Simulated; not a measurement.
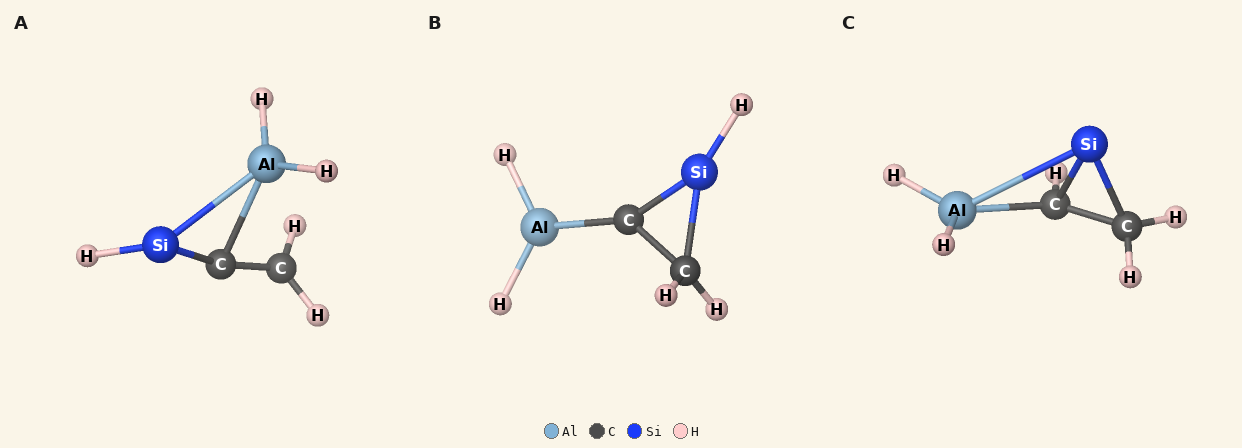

3 stationary structures of one formula. Geometries: PBE0-D4/def2-TZVP. Electronic energies: r2SCAN-D4/def2-TZVPP, without zero-point energy. No frequency run is at hand to confirm each as a minimum. Each is one conformer, not always the lowest.

### Rank them by energy, lowest first.

C is lowest; A lies 0.226 eV above it, B lies 1.458 eV above it.

Cost: 3 timed runs behind this (r2SCAN-D4/def2-TZVPP; inputs of 9 atoms) needed 3.5 to 3.8 s of wall time each, on 2 threads of Intel Xeon 6975P-C. The hosts were shared, and the program was a development build.
